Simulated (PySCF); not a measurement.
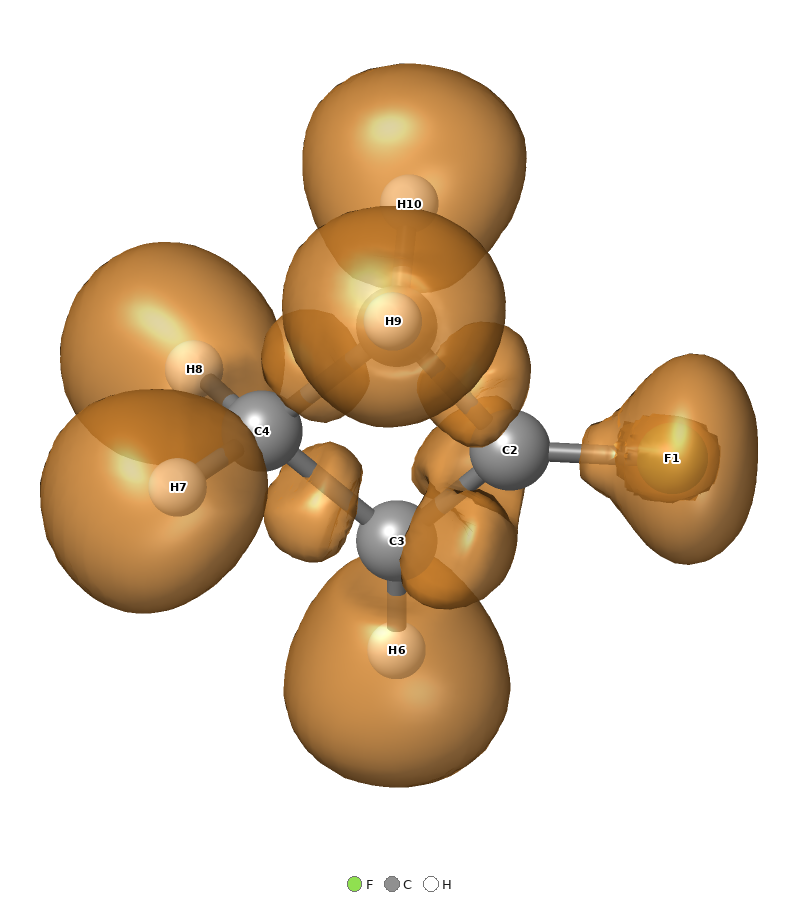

*C4H5F. Isosurface of the ELF at 0.75 (orange), seen at a tilt. Only the valence region is drawn (cores and ρ < 0.01 e/Å³ removed).*

Geometry: GFN2-xTB.

Computed with PBE0/pcSseg-1, SCF density, gas phase, non-relativistic (PySCF).

```xyz
10

F     2.3744    0.2255    0.3715
C     1.0545    0.2060    0.1536
C     0.1447    1.1393   -0.0854
C    -0.9642    0.1171   -0.1741
C     0.1191   -0.9598    0.1078
H     0.1550    2.2067   -0.1837
H    -1.4385    0.0376   -1.1500
H    -1.7290    0.2015    0.5949
H     0.2920   -1.6672   -0.7008
H     0.0009   -1.5022    1.0437
```

What do the ELF domains correspond to?

The ELF exceeds this value in four regions between bonded C–C atoms (shared pairs), five regions around hydrogen nuclei and one region on F in which the atom's valence shell and bonds are merged.

Values along some short contacts:
C–C (1.33 Å): the ELF peaks at about 0.90 between the atoms; a multiple bond. C–F (1.34 Å): the ELF peaks at about 0.85 between the atoms; a shared but strongly polarised pair.

The PBE0/pcSseg-1 NMR shielding run behind this (10 atoms in its input) took 16 s of wall time on one thread of Arm Neoverse N1, with a peak memory of 0.5 GiB. The host was shared with other jobs.
